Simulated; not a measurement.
# Band structure of puckered SnS bilayer

Puckered SnS bilayer, with a = 4.156 Å and b = 4.061 Å in the plane. The bands below were taken from a PBE calculation by the program (a plane-wave cutoff of 420 eV and 10 × 12 × 1 k-points). Zero is the top of the valence band.

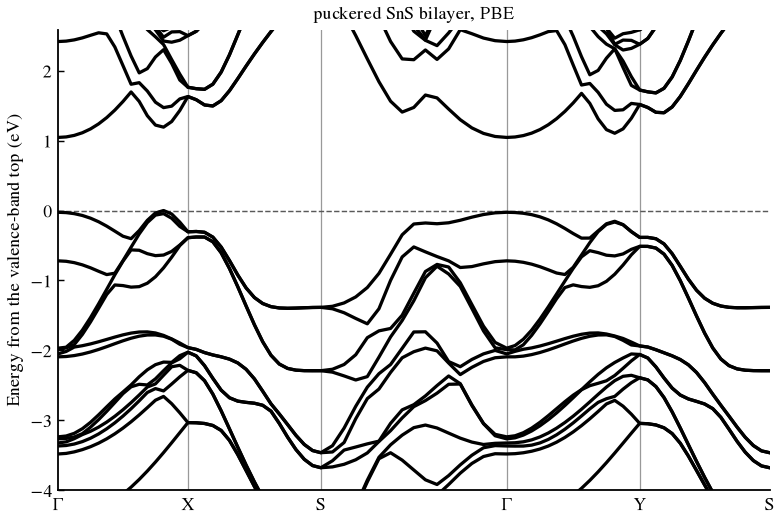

Along this path the valence-band top lies between X and Γ (about 19 % of the way from X) and the conduction-band bottom at Γ. The gap between them is 1.05 eV and indirect; the smallest vertical gap is 1.07 eV, at Γ. PBE as a rule gives too small a gap, so the measured one is probably larger. Spin–orbit coupling is left out.

The run (SCF, bands and DOS, PBE-D3(BJ), SnS, 8 atoms, k-mesh 10×12×1, cutoff 420 eV) took 57 s on 4 threads of Arm Neoverse V1, shared host.
